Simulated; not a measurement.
# AlC5: one candidate of a structure search

Aim: relax a trial structure of AlC5 and see where it ends.

Computed with an electronic-structure code (DFT PBE, scalar-relativistic, plane waves, PAW, unless a step's input says otherwise).

## Step 1: The system as given

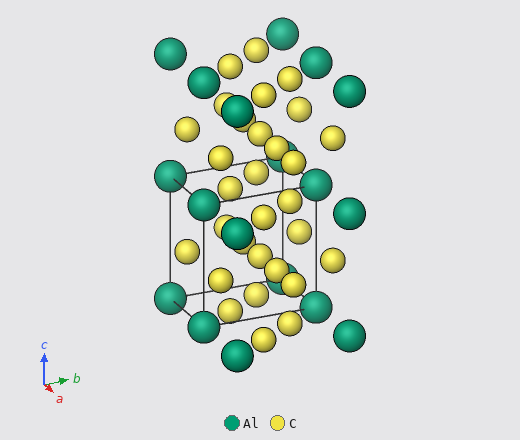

The starting structure, seen slightly off an axis (aluminium teal, carbon yellow). 2×1×2 cells are drawn. Atoms on the faces are drawn again on the opposite ones.

Structure file:

```
CELL_PARAMETERS angstrom
4.95888 0.00000 0.00000
-2.47944 4.29452 0.00000
0.00000 0.00000 4.04965
ATOMIC_POSITIONS crystal
Al 0.00000 0.00000 0.00000
C 0.33333 0.66667 0.00000
C 0.66667 0.33333 0.00000
C 0.50000 0.00000 0.50000
C 0.50000 0.50000 0.50000
C 0.00000 0.50000 0.50000
```

The cell is invented: species swapped into a database cell of ErNi5 (P6/mmm, No. 191), with Al on the Er sites and C on the Ni sites. Lengths come from tabulated atomic sizes and are only a guess.

## Step 2: The guess as it stands, on a coarse mesh

input.yaml reads:

```yaml
crystal:
  lattice:
    - [4.95888287, 0.0, 0.0]
    - [-2.47944144, 4.29451854, 0.0]
    - [0.0, 0.0, 4.04965216]
  atoms:
    - { symbol: Al, position: [0.0, 0.0, 0.0] }
    - { symbol: C, position: [0.33333333, 0.66666667, 0.0] }
    - { symbol: C, position: [0.66666667, 0.33333333, 0.0] }
    - { symbol: C, position: [0.5, 0.0, 0.5] }
    - { symbol: C, position: [0.5, 0.5, 0.5] }
    - { symbol: C, position: [0.0, 0.5, 0.5] }
basis:
  ecutwfc: 420
kpoints:
  mp_grid: { grid: [6, 6, 4] }
hamiltonian:
  xc: pbe
scf:
  occupations: { method: gaussian, width: 0.1 }
  lower_state_search: "off"
output:
  forces: true
  stress: true
  eigenvalues: true
```

On the command line:

```sh
dft run input.yaml --threads 1 --pin off --max-ram 2560MiB --backend cpu --events-out ev --progress --plain --runs-dir out
```

Log (excerpt; [...] marks lines left out):

```text
Warning: RAYON_NUM_THREADS=1 ignored (pool sized by the plan → 1); use --threads N
[...]
Pseudopotentials: kind: paw
Pseudopotential: Al, paw, valence charge 3, recommended cutoff 420 eV (normal), Al.paw
Pseudopotential: C, paw, valence charge 4, recommended cutoff 420 eV (normal), C.paw
Functional definition: PBE
[...]
Crystal: 6 atoms, lattice volume = 86.241 Å³
Basis set: ecut = 420 eV, 1675 PW (Γ), exchange–correlation on 72×72×60 points (8 copies of the dense FFT grid, shifted against one another)
Bands: 18, of which v1, the nominal top of the filled ones, is band 12 counted from 1 (11 counted from 0)
Symmetry: 24 space group operations
Space group: P6/mmm (ITA 191), of the structure as read, at distance tolerance 4.4e-5 Å
[...]
--- Forces (eV/Å), atoms counted from 1 ---
  atom   1  Al    -0.00000000    -0.00000000     0.00000000
  atom   2  C      0.00000000    -0.00000000     0.00000000
  atom   3  C     -0.00000000     0.00000000     0.00000000
  atom   4  C      0.00000000     0.00000000     0.00000000
  atom   5  C      0.00000000     0.00000000     0.00000000
  atom   6  C      0.00000000     0.00000000     0.00000000
[...]
--- Stress (GPa, compression-positive) ---
      -26.201103      -0.000000       0.000000
       -0.000000     -26.201103       0.000000
        0.000000       0.000000     -25.170313
  P = ⅓ Tr σ = -25.8575 GPa (-258.575 kbar)
--- Band table (eV; the first three rows and the last of 21) ---
  k-point 0: bands = ["-9.1081", "-4.6148", "-3.8308", "-3.8308", "-3.2349", "-0.3360", "0.7009", "0.7009", "1.6937", "1.7815", "3.4472", "3.4472", "4.1029", "4.5378", "4.5378", "5.2514", "5.2514", "7.0702"]
[...]
```

Run time: 1.9 s. Hardware: 1 thread of Arm Neoverse V1, shared host; peak memory 0.32 GiB.

From the probe: pressure -25.9 GPa, largest force 0.00 eV/Å, gap on this mesh none (metal). A cheap, loose relaxation comes first.

## Step 3: Spin check on a coarse mesh

input.yaml reads:

```yaml
crystal:
  lattice:
    - [4.95888287, 0.0, 0.0]
    - [-2.47944144, 4.29451854, 0.0]
    - [0.0, 0.0, 4.04965216]
  atoms:
    - { symbol: Al, position: [0.0, 0.0, 0.0] }
    - { symbol: C, position: [0.33333333, 0.66666667, 0.0], spin: 1.0 }
    - { symbol: C, position: [0.66666667, 0.33333333, 0.0], spin: 1.0 }
    - { symbol: C, position: [0.5, 0.0, 0.5], spin: 1.0 }
    - { symbol: C, position: [0.5, 0.5, 0.5], spin: 1.0 }
    - { symbol: C, position: [0.0, 0.5, 0.5], spin: 1.0 }
basis:
  ecutwfc: 420
kpoints:
  mp_grid: { grid: [6, 6, 4] }
hamiltonian:
  xc: pbe
scf:
  occupations: { method: gaussian, width: 0.1 }
  lower_state_search: "off"
output:
  forces: true
  stress: true
  eigenvalues: true
  populations: true
magnetization:
  spin_polarized: true
```

On the command line:

```sh
dft run input.yaml --threads 1 --pin off --max-ram 2560MiB --backend cpu --events-out ev --progress --plain --runs-dir out
```

Log (excerpt; [...] marks lines left out):

```text
[...]
SCF converged after 18 iterations
Magnetization: 0.0000 μB (11.5000 up, 11.5000 down)
Absolute magnetization: 0.0000 μB (∫|ρ↑−ρ↓|, with the PAW one-centre terms)
Spin contamination: 0.0000 ħ² per cell (⟨S²⟩ above its minimum at these occupations)
[...]
--- Löwdin populations: 6 sites ---
  site symbol       q [e]    m [muB]
     0     Al      2.3618     0.0000
     1      C      4.1368    -0.0000
     2      C      4.1368    -0.0000
     3      C      4.0934     0.0000
     4      C      4.0934     0.0000
     5      C      4.0934     0.0000
  spilling = 0.003670 (of n_electrons = 23.000000)
```

It took 9.3 s on 1 thread of Arm Neoverse V1, shared host; peak memory 0.35 GiB.

By site:

```tsv
atom	Löwdin electrons
Al1	2.36
C2	4.14
C3	4.14
C4	4.09
C5	4.09
C6	4.09
```

The same cell is solved with trial moments on C. The largest site moment that stays is 0.00 μB and the cell's total 0.00 μB. The workflow keeps spin only above 0.25 μB on a site, so the next run goes without spin.

[end of part 1 of 3]
